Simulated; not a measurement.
# Lu2ScN3: a trial structure relaxed, part 4 of 4

The task: take a trial cell of Lu2ScN3 to zero force and stress.

DFT PBE, scalar-relativistic, plane waves, PAW. The steps go on from the part before.

## 6. Final relaxation

The end of the coarse run is made exact in the group found at a tolerance of 0.06 Å and reduced to its primitive cell.

File input.yaml:

```yaml
crystal:
  lattice:
    - [7.1104221432, 0.0, 0.0]
    - [-3.5552110716, 6.1578062076, 0.0]
    - [0.0, 0.0, 3.4897974551]
  atoms:
    - { symbol: Lu, position: [0.3333333333, 0.6666666667, 0.5] }
    - { symbol: Lu, position: [0.6666666667, 0.3333333333, 0.5] }
    - { symbol: Sc, position: [0.0, 0.0, 0.0] }
    - { symbol: "N", position: [0.5, 0.0, 0.5] }
    - { symbol: "N", position: [0.0, 0.5, 0.5] }
    - { symbol: "N", position: [0.5, 0.5, 0.5] }
basis:
  ecutwfc: 420
kpoints:
  mp_grid: { grid: [6, 6, 12] }
hamiltonian:
  xc: pbe
scf:
  occupations: { method: gaussian, width: 0.1 }
output:
  forces: true
  stress: true
  eigenvalues: true
  write_density: true
  write_potential: true
  elf: true
  volumetric_format: npy
relax:
  adjacent_minimum: "off"
  f_tol: 0.01
  max_steps: 80
  cell: { stress_tol: 0.05 }
```

The run is started by

```sh
$ dft run input.yaml --threads 1 --pin off --max-ram 2560MiB --backend cpu --events-out ev --progress --plain --runs-dir out
```

The program printed:

```text
Warning: RAYON_NUM_THREADS=1 ignored (pool sized by the plan → 1); use --threads N
Engine: dft, aarch64-unknown-linux-gnu
Pseudopotentials: kind: paw
Pseudopotential: Lu, paw, valence charge 25, recommended cutoff 420 eV (normal), Lu.paw
Pseudopotential: Sc, paw, valence charge 11, recommended cutoff 420 eV (normal), Sc.paw
Pseudopotential: N, paw, valence charge 5, recommended cutoff 420 eV (normal), N.paw
Functional definition: PBE
  parameter kappa = 0.804
  parameter beta = 0.06672455060314922
  exchange = pbe_x(kappa = kappa, mu = beta*pi^2/3)
  correlation = pbe_c(beta = beta)
Crystal: 6 atoms, lattice volume = 152.799 Å³
Basis set: ecut = 420 eV, 2993 PW (Γ), exchange–correlation on 96×96×48 points (8 copies of the dense FFT grid, shifted against one another)
Bands: 46, of which v1, the nominal top of the filled ones, is band 38 counted from 1 (37 counted from 0)
Symmetry: 24 space group operations
Space group: P6/mmm (ITA 191), of the structure as read, at distance tolerance 5.3e-5 Å
k-points: 49 of 432
Non-local potential: Lu, projectors of the file, l = 0: 3, l = 1: 2, l = 2: 2, l = 3: 3
Non-local potential: Sc, projectors of the file, l = 0: 3, l = 1: 2, l = 2: 3, l = 3: 1
Non-local potential: N, projectors of the file, l = 0: 2, l = 1: 2, l = 2: 1
PAW form: soft (Blöchl's): semilocal exchange-correlation on the pseudo side does not see the compensation charge
PAW one-centre angular grid: Lu, 590 points (default); XC on 64 Gauss nodes
PAW one-centre angular grid: Sc, 590 points (default); XC on 64 Gauss nodes
PAW one-centre angular grid: N, 110 points (default); XC on 64 Gauss nodes
Initial density: superposition of atomic densities (neutral atoms: chi_scale 0, normalization atom), corrected by the library's trained network
Initial wavefunctions: pseudopotential atomic-orbital guess
Functional: x = pbe(κ = 0.804, μ = 0.2195149727645171), c = pbe(β = 0.06672455060314922)
SCF iter   1: F=—  HF=-32748.570331 eV  |F-HF|=—  |Δ(HF+E_count)|=         —  Δρ=1.34e-2  dr2=1.77e-1  ethr=1.77e-3  ⟨swp⟩=8.4  Hψ=10899  notcnv=0
preconditioner: auto → LDOS  [metal: Δε(μ)=0.002 eV  Ē_g=4.762 eV  σ=0.100 eV  W_gap=0.01  n_scr=32 (ndim 8)  ℏωp=21.7 eV  f_vac=0.043  D(μ)=4.19/eV (n_scr^D=32)  β→1.0]
SCF iter   2: F=—  HF=-32748.531935 eV  |F-HF|=—  |Δ(HF+E_count)|=   3.84e-2  Δρ=4.42e-3  dr2=3.69e-2  ethr=2.33e-4  ⟨swp⟩=2.3  Hψ=4838  notcnv=0  defer=89
SCF iter   3: F=—  HF=-32748.530527 eV  |F-HF|=—  |Δ(HF+E_count)|=   1.41e-3  Δρ=1.29e-3  dr2=1.95e-3  ethr=4.85e-5  ⟨swp⟩=2.2  Hψ=3394  notcnv=0  defer=89
SCF iter   4: F=—  HF=-32748.531403 eV  |F-HF|=—  |Δ(HF+E_count)|=   8.75e-4  Δρ=1.24e-3  dr2=2.32e-3  ethr=2.57e-6  ⟨swp⟩=3.0  Hψ=5090  notcnv=0  defer=89
SCF iter   5: F=—  HF=-32748.530110 eV  |F-HF|=—  |Δ(HF+E_count)|=   1.29e-3  Δρ=2.21e-4  dr2=6.29e-5  ethr=2.57e-6  ⟨swp⟩=3.3  Hψ=5516  notcnv=0  defer=89
SCF iter   6: F=—  HF=-32748.530098 eV  |F-HF|=—  |Δ(HF+E_count)|=   1.11e-5  Δρ=1.17e-4  dr2=2.19e-5  ethr=8.27e-8  ⟨swp⟩=2.0  Hψ=3936  notcnv=0  defer=89
SCF iter   7: F=—  HF=-32748.530094 eV  |F-HF|=—  |Δ(HF+E_count)|=   3.91e-6  Δρ=3.34e-5  dr2=2.11e-6  ethr=2.88e-8  ⟨swp⟩=2.3  Hψ=3950  notcnv=0  defer=89
SCF iter   8: F=—  HF=-32748.530094 eV  |F-HF|=—  |Δ(HF+E_count)|=   6.50e-7  Δρ=7.26e-6  dr2=1.24e-7  ethr=2.78e-9  ⟨swp⟩=2.4  Hψ=4569  notcnv=0  defer=89
SCF iter   9: F=-32748.530094 eV  HF=-32748.530094 eV  |F-HF|=4.04e-9  |Δ(HF+E_count)|=   1.78e-8  Δρ=2.75e-6  dr2=9.56e-9  ethr=1.32e-10  ⟨swp⟩=18.4  Hψ=24271  notcnv=0
SCF 1 converged in 9 iterations: F = -32748.530094 eV  dr2 = 9.56e-9
  Residual-converged pass: ⟨swp⟩=1.1  Hψ=2454  notcnv=0  max |occ|·‖R‖ = 7.0e-9 eV (tolerance 1.0e-8 eV)  dr2=9.56e-9  dr2_onsite=2.36e-9  max |Δocc| = 7.7e-12
relax step   1: F+E_penalty+E_count = -32748.53009379 eV  Δ(F+E_penalty+E_count) = +0.000e0 eV  max|allowed force component| = 1.156e-18 eV/Å  Δτ_max = 0.0000 Å  P = -0.288 GPa  Ω = 152.799 Å³  (9 SCF iters, dr2 threshold 1.00e-7 eV, accepted)
Crystal: 6 atoms, lattice volume = 151.923 Å³
Basis set: ecut = 420 eV, 2969 PW (Γ), exchange–correlation on 96×96×48 points (8 copies of the dense FFT grid, shifted against one another)
Initial density: handed on by an earlier stage of this run
Initial wavefunctions: those handed on with the density
iter 1 solved again at ethr=4.38e-6 eV; its pass at ethr=3.10e-3 eV (dr2=3.33e-3 eV) is discarded
SCF iter   1: F=—  HF=-32748.532207 eV  |F-HF|=—  |Δ(HF+E_count)|=         —  Δρ=8.89e-4  dr2=3.23e-3  ethr=4.38e-6  ⟨swp⟩=2.0  Hψ=10319  notcnv=0
preconditioner: auto → LDOS  [metal: Δε(μ)=0.020 eV  Ē_g=4.621 eV  σ=0.100 eV  W_gap=0.11  n_scr=32 (ndim 8)  ℏωp=21.7 eV  f_vac=0.014  D(μ)=4.63/eV (n_scr^D=32)  β→1.0]
SCF iter   2: F=—  HF=-32748.532072 eV  |F-HF|=—  |Δ(HF+E_count)|=   1.35e-4  Δρ=6.10e-4  dr2=1.56e-3  ethr=4.25e-6  ⟨swp⟩=1.8  Hψ=2943  notcnv=0
SCF iter   3: F=—  HF=-32748.531991 eV  |F-HF|=—  |Δ(HF+E_count)|=   8.13e-5  Δρ=9.28e-5  dr2=9.62e-6  ethr=2.05e-6  ⟨swp⟩=2.0  Hψ=2891  notcnv=0
SCF iter   4: F=—  HF=-32748.531943 eV  |F-HF|=—  |Δ(HF+E_count)|=   4.80e-5  Δρ=6.90e-5  dr2=7.66e-6  ethr=1.27e-8  ⟨swp⟩=3.0  Hψ=5906  notcnv=0
SCF iter   5: F=—  HF=-32748.531940 eV  |F-HF|=—  |Δ(HF+E_count)|=   2.93e-6  Δρ=2.14e-5  dr2=8.42e-7  ethr=1.01e-8  ⟨swp⟩=2.6  Hψ=4499  notcnv=0
SCF iter   6: F=-32748.531940 eV  HF=-32748.531940 eV  |F-HF|=1.56e-8  |Δ(HF+E_count)|=   7.26e-8  Δρ=5.19e-6  dr2=6.29e-8  ethr=4.37e-10  ⟨swp⟩=14.1  Hψ=26323  notcnv=0
SCF 2 converged in 6 iterations: F = -32748.531940 eV  dr2 = 6.29e-8
relax step   2: F+E_penalty+E_count = -32748.53193996 eV  Δ(F+E_penalty+E_count) = -1.846e-3 eV  max|allowed force component| = 3.469e-18 eV/Å  Δτ_max = 0.0000 Å  P = -0.025 GPa  Ω = 151.923 Å³  energy of the carried Pulay correction = +1.140e-3 eV  (6 SCF iters, dr2 threshold 3.32e-7 eV, accepted)
Initial wavefunctions: pseudopotential atomic-orbital guess (no wavefunctions were taken with the density)
iter 1 solved again at ethr=2.10e-7 eV; its pass at ethr=3.10e-3 eV (dr2=1.60e-4 eV) is discarded
SCF iter   1: F=—  HF=-32748.530870 eV  |F-HF|=—  |Δ(HF+E_count)|=         —  Δρ=2.21e-5  dr2=2.52e-7  ethr=2.10e-7  ⟨swp⟩=4.4  Hψ=19133  notcnv=0
preconditioner: auto → LDOS  [metal: Δε(μ)=0.021 eV  Ē_g=4.613 eV  σ=0.100 eV  W_gap=0.12  n_scr=32 (ndim 8)  ℏωp=21.7 eV  f_vac=0.016  D(μ)=4.66/eV (n_scr^D=32)  β→1.0]
SCF iter   2: F=—  HF=-32748.530827 eV  |F-HF|=—  |Δ(HF+E_count)|=   4.26e-5  Δρ=1.52e-5  dr2=2.87e-7  ethr=3.32e-10  ⟨swp⟩=3.3  Hψ=6027  notcnv=0
SCF iter   3: F=—  HF=-32748.530827 eV  |F-HF|=—  |Δ(HF+E_count)|=   9.48e-8  Δρ=7.61e-6  dr2=7.34e-8  ethr=3.32e-10  ⟨swp⟩=3.0  Hψ=4788  notcnv=0
SCF iter   4: F=—  HF=-32748.530827 eV  |F-HF|=—  |Δ(HF+E_count)|=   3.07e-8  Δρ=2.37e-6  dr2=8.05e-9  ethr=9.66e-11  ⟨swp⟩=3.1  Hψ=5304  notcnv=0
SCF iter   5: F=—  HF=-32748.530827 eV  |F-HF|=—  |Δ(HF+E_count)|=  7.06e-10  Δρ=9.19e-7  dr2=9.35e-10  ethr=1.06e-11  ⟨swp⟩=2.1  Hψ=3597  notcnv=0
SCF iter   6: F=-32748.530827 eV  HF=-32748.530827 eV  |F-HF|=1.46e-11  |Δ(HF+E_count)|=  2.33e-10  Δρ=1.86e-7  dr2=5.58e-11  ethr=1.00e-12  ⟨swp⟩=8.4  Hψ=19018  notcnv=0
SCF 3 converged in 6 iterations: F = -32748.530827 eV  dr2 = 5.58e-11
relax step   3: F+E_penalty+E_count = -32748.53082678 eV  Δ(F+E_penalty+E_count) = +1.113e-3 eV  max|allowed force component| = 2.313e-18 eV/Å  Δτ_max = 0.0000 Å  P = -0.036 GPa  Ω = 151.923 Å³  stress off target by 5.27e-2 GPa  SCF on the basis re-selected at this cell (its energy is not comparable with the rows above)  (6 SCF iters)
basis re-selected at this cell: Δ(F+E_penalty+E_count) = +1.113e-3 eV, ΔP = -0.011 GPa vs the last step (what re-selecting the basis moved, of the pressure what is left beyond the Pulay correction that the steps carried, after the strain that the cell walked since its last selection, with what the two solves' SCF thresholds leave and, on support functions, any second-order correction that the steps lacked; it is no measure of the basis error at this ecutwfc). This SCF's stress stands 5.27e-2 GPa from its target on what of the cell is left free (relax.cell.stress_tol is 5.00e-2 GPa) and its largest allowed force component is 2.31e-18 eV/Å (relax.f_tol is 1.00e-2 eV/Å): not within both, so this SCF does not close the relaxation
Crystal: 6 atoms, lattice volume = 151.853 Å³
iter 1 solved again at ethr=1.67e-7 eV; its pass at ethr=3.10e-3 eV (dr2=1.27e-4 eV) is discarded
SCF iter   1: F=—  HF=-32748.530984 eV  |F-HF|=—  |Δ(HF+E_count)|=         —  Δρ=1.78e-4  dr2=1.27e-4  ethr=1.67e-7  ⟨swp⟩=2.0  Hψ=9043  notcnv=0
preconditioner: auto → LDOS  [metal: Δε(μ)=0.021 eV  Ē_g=4.614 eV  σ=0.100 eV  W_gap=0.12  n_scr=32 (ndim 8)  ℏωp=21.7 eV  f_vac=0.016  D(μ)=4.65/eV (n_scr^D=32)  β→1.0]
SCF iter   2: F=—  HF=-32748.530980 eV  |F-HF|=—  |Δ(HF+E_count)|=   4.12e-6  Δρ=1.13e-4  dr2=5.05e-5  ethr=1.67e-7  ⟨swp⟩=1.9  Hψ=2517  notcnv=0
SCF iter   3: F=—  HF=-32748.530936 eV  |F-HF|=—  |Δ(HF+E_count)|=   4.37e-5  Δρ=1.19e-5  dr2=1.49e-7  ethr=6.65e-8  ⟨swp⟩=2.6  Hψ=3666  notcnv=0
SCF iter   4: F=—  HF=-32748.530934 eV  |F-HF|=—  |Δ(HF+E_count)|=   2.12e-6  Δρ=1.10e-5  dr2=1.87e-7  ethr=9.15e-12  ⟨swp⟩=14.4  Hψ=26859  notcnv=0
SCF iter   5: F=—  HF=-32748.530934 eV  |F-HF|=—  |Δ(HF+E_count)|=   8.14e-8  Δρ=3.25e-6  dr2=1.56e-8  ethr=1.96e-10  ⟨swp⟩=2.5  Hψ=4606  notcnv=0
SCF iter   6: F=-32748.530934 eV  HF=-32748.530934 eV  |F-HF|=6.55e-11  |Δ(HF+E_count)|=  1.82e-11  Δρ=5.40e-7  dr2=4.33e-10  ethr=9.15e-12  ⟨swp⟩=9.8  Hψ=17629  notcnv=0
SCF 4 converged in 6 iterations: F = -32748.530934 eV  dr2 = 4.33e-10
relax step   4: F+E_penalty+E_count = -32748.53093390 eV  Δ(F+E_penalty+E_count) = -1.071e-4 eV  max|allowed force component| = 1.156e-18 eV/Å  Δτ_max = 0.0000 Å  P = -0.000 GPa  Ω = 151.853 Å³  energy of the carried Pulay correction = +9.550e-5 eV  (6 SCF iters, dr2 threshold 6.95e-9 eV, accepted)
iter 1 solved again at ethr=2.10e-7 eV; its pass at ethr=3.10e-3 eV (dr2=1.60e-4 eV) is discarded
SCF iter   1: F=—  HF=-32748.530881 eV  |F-HF|=—  |Δ(HF+E_count)|=         —  Δρ=5.24e-6  dr2=1.21e-8  ethr=2.10e-7  ⟨swp⟩=4.4  Hψ=19136  notcnv=0
eigensolver tolerance schedule: the retry pair's looser diagonalisation over-reported the residual by 13178.08 of it (diagonalisation noise at 8.33 of the residual, at the tolerance the schedule requests for it); recorded, not acted on — ethr = c·dr2/N_el stays at c = 1.0e-1
SCF iter   2: F=—  HF=-32748.530840 eV  |F-HF|=—  |Δ(HF+E_count)|=   4.16e-5  Δρ=5.78e-6  dr2=2.01e-8  ethr=1.59e-11  ⟨swp⟩=4.4  Hψ=8025  notcnv=0
SCF iter   3: F=—  HF=-32748.530840 eV  |F-HF|=—  |Δ(HF+E_count)|=   2.84e-9  Δρ=2.77e-6  dr2=3.47e-9  ethr=1.59e-11  ⟨swp⟩=2.1  Hψ=4162  notcnv=0
SCF iter   4: F=—  HF=-32748.530840 eV  |F-HF|=—  |Δ(HF+E_count)|=  1.75e-10  Δρ=2.00e-6  dr2=2.21e-9  ethr=4.56e-12  ⟨swp⟩=2.4  Hψ=4257  notcnv=0
SCF iter   5: F=—  HF=-32748.530840 eV  |F-HF|=—  |Δ(HF+E_count)|=  3.13e-10  Δρ=6.28e-7  dr2=4.44e-10  ethr=2.91e-12  ⟨swp⟩=2.0  Hψ=3630  notcnv=0
SCF iter   6: F=—  HF=-32748.530840 eV  |F-HF|=—  |Δ(HF+E_count)|=  3.64e-12  Δρ=4.06e-7  dr2=9.99e-11  ethr=1.00e-12  ⟨swp⟩=1.2  Hψ=2274  notcnv=0
SCF iter   7: F=-32748.530840 eV  HF=-32748.530840 eV  |F-HF|=1.09e-11  |Δ(HF+E_count)|=  7.28e-12  Δρ=1.36e-7  dr2=9.32e-12  ethr=1.00e-12  ⟨swp⟩=8.7  Hψ=15006  notcnv=0
SCF 5 converged in 7 iterations: F = -32748.530840 eV  dr2 = 9.32e-12
relax step   5: F+E_penalty+E_count = -32748.53083959 eV  Δ(F+E_penalty+E_count) = +9.431e-5 eV  max|allowed force component| = 2.795e-18 eV/Å  Δτ_max = 0.0000 Å  P = -0.001 GPa  Ω = 151.853 Å³  stress off target by 1.64e-3 GPa  SCF on the basis re-selected at this cell (its energy is not comparable with the rows above)  (7 SCF iters)
basis re-selected at this cell: Δ(F+E_penalty+E_count) = +9.431e-5 eV, ΔP = -0.001 GPa vs the last step (what re-selecting the basis moved, of the pressure what is left beyond the Pulay correction that the steps carried, after the strain that the cell walked since its last selection, with what the two solves' SCF thresholds leave and, on support functions, any second-order correction that the steps lacked; it is no measure of the basis error at this ecutwfc). This SCF's stress stands 1.64e-3 GPa from its target on what of the cell is left free (relax.cell.stress_tol is 5.00e-2 GPa) and its largest allowed force component is 2.79e-18 eV/Å (relax.f_tol is 1.00e-2 eV/Å): within both
SCF converged after 7 iterations
Free energy (F): -32748.530840 eV
Harris-Foulkes:  -32748.530840 eV  (|F-HF|=1.09e-11)
Internal energy: -32748.507570 eV  (E = F + TS)
E sigma→0 (E₀):  -32748.519205 eV
Entropy (-TS):   -0.023269 eV (-3.878 meV/atom)
Fermi energy:    5.950537 eV
--- Per-component energies (eV) ---
  E_band       = -521.819840
  E_kinetic    = 1484.569727
  E_local      = -19172.418293  (includes V_loc(G=0)·N_el)
  E_nonlocal   = 1368.952173
  E_hartree    = 8066.619119
  E_xc         = -717.878253
  E_vxc        = -870.187345  (∫ρ·V_xc dr)
  E_paw        = -16082.098645  (= ΣΔE_a)
  E_vpaw       = 534.025421  (= ΣTr[D̂ρ^β])
  E_aug_tail   = 0.000348  (compensation charges beyond the density's cutoff)
  E_ewald      = -7696.253747
  E_smearing   = -0.023269  (= −TS)
  E_closure    = -0.000000  (closes the sum)
  Σ components = -32748.530840   (vs F -32748.530840, Δ=0.00e0)
--- Forces (eV/Å), atoms counted from 1 ---
  atom   1  Lu     0.00000000    -0.00000000     0.00000000
  atom   2  Lu    -0.00000000     0.00000000     0.00000000
  atom   3  Sc     0.00000000    -0.00000000     0.00000000
  atom   4  N     -0.00000000    -0.00000000     0.00000000
  atom   5  N      0.00000000     0.00000000     0.00000000
  atom   6  N     -0.00000000    -0.00000000     0.00000000
  max |Σ_I F_I| component: 5.78e-19 eV/Å
--- Stress (GPa, compression-positive) ---
       -0.001644       0.000000       0.000000
        0.000000      -0.001644       0.000000
        0.000000       0.000000       0.000246
  P = ⅓ Tr σ = -0.0010 GPa (-0.010 kbar)
--- Band table (eV; the first three rows and the last of 49) ---
  k-point 0: bands = ["-48.1472", "-48.1456", "-45.3838", "-24.0436", "-24.0436", "-23.7109", "-19.1626", "-19.1512", "-19.0326", "-19.0326", "-18.8958", "-18.8958", "-6.3694", "-5.2476", "-5.2476", "2.4041", "2.7836", "2.7836", "2.8297", "2.8894", "2.9001", "2.9043", "2.9043", "2.9344", "2.9344", "2.9890", "2.9890", "3.0605", "3.0789", "3.6625", "3.6625", "3.8840", "4.4323", "5.7064", "5.7064", "5.7804", "5.7804", "5.7812", "6.0793", "6.3969", "6.3969", "6.5127", "7.0007", "7.2352", "7.2352", "7.2616"]
  k-point 1: bands = ["-48.1466", "-48.1450", "-45.3833", "-24.0430", "-24.0430", "-23.7175", "-19.1796", "-19.1680", "-19.0306", "-19.0306", "-18.8941", "-18.8941", "-6.3529", "-5.2356", "-5.2356", "2.4125", "2.7854", "2.7854", "2.8244", "2.8904", "2.8961", "2.9038", "2.9038", "2.9337", "2.9337", "2.9879", "2.9879", "3.0656", "3.0789", "3.6852", "3.6852", "3.9098", "4.5238", "5.6085", "5.6085", "5.6447", "5.7162", "5.7162", "6.0930", "6.4516", "6.4516", "6.6378", "7.1598", "7.1803", "7.1803", "7.4556"]
  k-point 2: bands = ["-48.1448", "-48.1433", "-45.3818", "-24.0414", "-24.0414", "-23.7354", "-19.2258", "-19.2135", "-19.0252", "-19.0252", "-18.8896", "-18.8896", "-6.3077", "-5.2024", "-5.2024", "2.4333", "2.7902", "2.7902", "2.8097", "2.8859", "2.8933", "2.8999", "2.8999", "2.9339", "2.9339", "2.9852", "2.9852", "3.0782", "3.0791", "3.7477", "3.7477", "3.9758", "4.7140", "5.2217", "5.2217", "5.4891", "5.7425", "5.7425", "6.1308", "6.5447", "6.5447", "6.8259", "7.0482", "7.0482", "7.6344", "8.0605"]
  k-point 48: bands = ["-48.1370", "-48.1370", "-45.3761", "-24.0348", "-24.0348", "-23.8083", "-19.4030", "-19.4030", "-19.0089", "-18.9376", "-18.9376", "-18.8641", "-5.6232", "-5.6232", "-5.0654", "2.7415", "2.7415", "2.7707", "2.7707", "2.8107", "2.8469", "2.9362", "2.9429", "2.9429", "2.9605", "2.9605", "2.9808", "3.0445", "3.0445", "3.9819", "4.2084", "4.2084", "4.4349", "4.4349", "4.4873", "5.3315", "5.5864", "5.5864", "6.3782", "6.3782", "6.6357", "6.6357", "6.9874", "8.6352", "9.3004", "9.6172"]
--- Relaxed structure (3 steps of the walk, 3 accepted, 2 SCFs on fresh bases) ---
  F+E_penalty+E_count = -32748.53083959 eV   max|allowed force component| = 2.795e-18 eV/Å   (the final SCF, on the basis selected at the relaxed cell)
  cell:  # Å, volume = 151.8531 Å³
    - [7.099181126735367, 1.2807528589603964e-34, 0.0]
    - [-3.5495905633676834, 6.148071201819862, 0.0]
    - [0.0, 0.0, 3.4791771541198697]
  atoms:
    - { symbol: Lu, position: [0.3333333333333333, 0.6666666666666667, 0.49999999999999994] }
    - { symbol: Lu, position: [0.6666666666666667, 0.3333333333333333, 0.49999999999999994] }
    - { symbol: Sc, position: [-2.892374901419844e-35, -5.6504916866782255e-36, 0.0] }
    - { symbol: N, position: [0.5, 1.9435655188952668e-35, 0.49999999999999994] }
    - { symbol: N, position: [0.0, 0.5, 0.49999999999999994] }
    - { symbol: N, position: [0.5, 0.5, 0.49999999999999994] }
```

Wall time 2.6 min (1 thread of Arm Neoverse V1, shared host); peak memory 0.59 GiB.

Step by step:

| step | E - E(step 1) (eV/cell) | largest force component (eV/Å) | pressure (GPa) | volume (Å³) |
| --- | --- | --- | --- | --- |
| 1 | 0.0000 | 0.0000 | -0.29 | 152.80 |
| 2 | -0.0018 | 0.0000 | -0.02 | 151.92 |
| 3 | -0.0007 | 0.0000 | -0.04 | 151.92 |
| 4 | -0.0008 | 0.0000 | 0.00 | 151.85 |
| 5 | -0.0007 | 0.0000 | 0.00 | 151.85 |

Step 1 is the start. Steps 3, 5 each repeat the geometry before them on a plane-wave basis chosen anew, so the energy can jump there without any move.

|  | before | after | change |
| --- | --- | --- | --- |
| a (Å) | 7.110 | 7.099 | -0.2 % |
| b (Å) | 7.110 | 7.099 | -0.2 % |
| c (Å) | 3.490 | 3.479 | -0.3 % |
| volume (Å³/atom) | 25.47 | 25.31 | -0.6 % |
| shortest distance (Å) | 2.053 | 2.049 | -0.2 % |
| space group (0.01 Å) | P6/mmm | P6/mmm | same |

Forces and stress were held to the start's 24 operations: a distortion of lower symmetry was not tested.

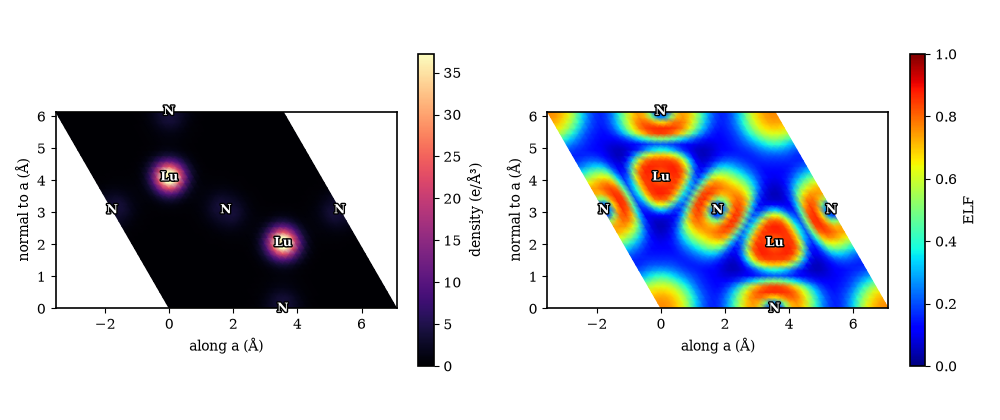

Density (left) and ELF (right) in a lattice plane of the grid's cell (edges 7.10 and 7.10 Å, at 0.500 of the third edge), which holds Lu and N. Only atoms in the plane are labelled; the density scale stops at 37.22 e/Å³. Both are smooth fields of the valence electrons: close to the nuclei they are not physical.

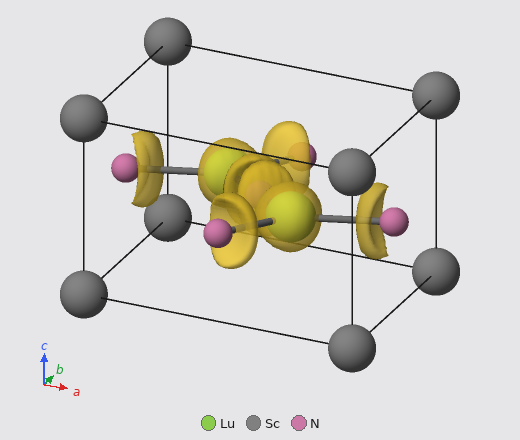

Surface of ELF = 0.81, drawn in one cell.

Maxima of ELF outside the ion cores: 0.87 in the shell around N, 0.6 Å from N; 0.87 beside N, off the lines to its neighbours, 0.6 Å from N; 0.76 between the atoms, 1.7 Å from Sc.

## 7. What came out

This closing draws on all 4 parts. Changes of volume or cell count from the first structure of part 1.

| quantity | value |
| --- | --- |
| symmetry at the end (tolerance 0.05 Å) | space group P6/mmm (No. 191) |
| conventional cell | a = 7.099 Å, b = 7.099 Å, c = 3.479 Å, α = 90.00°, β = 90.00°, γ = 120.00° |
| volume | 25.31 Å³/atom |
| energy over the elements (uncorrected; H, N, O, F and Cl as molecules) | +0.70 eV/atom |
| gap on the mesh | none (metal) |

The space group P6/mmm (No. 191) is kept, and the volume per atom grows by 35.7 % from the first guess. The formation energy is positive, so the separate elements lie lower. No finished test with a distortion of lower symmetry is shown, so the end may be a saddle point. The runs treat Lu without spin-orbit coupling. Other magnetic orders were not searched.
